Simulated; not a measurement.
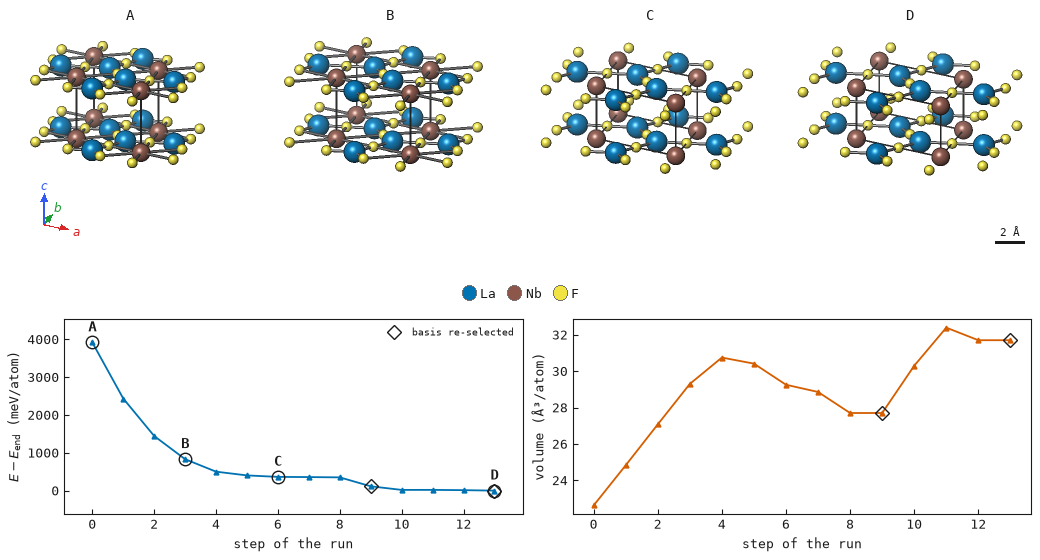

Frames of a relaxation of crystalline La$_{2}$NbF$_{3}$ (a generated structure, set up in P6/mmm) (coarse preliminary run), marked on the history of the run. Style: ball-and-stick. Shown: the cell of the calculation, slightly off an axis.

These are results of DFT PBE, scalar-relativistic, plane waves, PAW, not measurements. (plane-wave cutoff 420 eV; k-point mesh 3 × 3 × 4; occupations gaussian; smearing width 0.1 eV; collinear spin; cell and atoms relaxed; force threshold 0.04 eV/Å; at most 70 steps)

What happens along the run?

Answer. The energy falls by 3918 meV per atom in 11 accepted moves (13 points after the start). All forces vanish by symmetry, so only the cell relaxes. Pressure: 84.56 GPa at the start and 0.35 GPa at the end. At 2 points the geometry stayed and the basis and grid were re-selected for the new cell (energy shift of 236 meV per atom at most each time). The atoms keep their places relative to the cell (all moves are under 0.005 Å). Cell: a = b 5.971 → 7.788 Å (+30.4 %), c 4.396 → 3.622 Å (−17.6 %). Volume +40.1 %. Near-neighbour distances that change, for instance: La–Nb 3.448 → 4.496 Å, La–La 3.448 → 4.496 Å, F–Nb 2.986 → 3.894 Å, F–La 1.724 → 2.248 Å. The space group stays P6/mmm (No. 191). Cost: 2.7 min on 1 thread of Arm Neoverse V1, on a shared host, peak memory 0.52 GiB. Energy changes below include the shifts from bases selected anew. From step 0 to 3: volume +29.5 %, energy −3087 meV per atom. From step 3 to 6: volume −0.2 %, energy −468 meV per atom. From step 6 to 13: volume +8.4 %, energy −364 meV per atom.

Limits of the set-up: without a dispersion correction the spacing of layers or molecules that only dispersion holds together is unreliable.
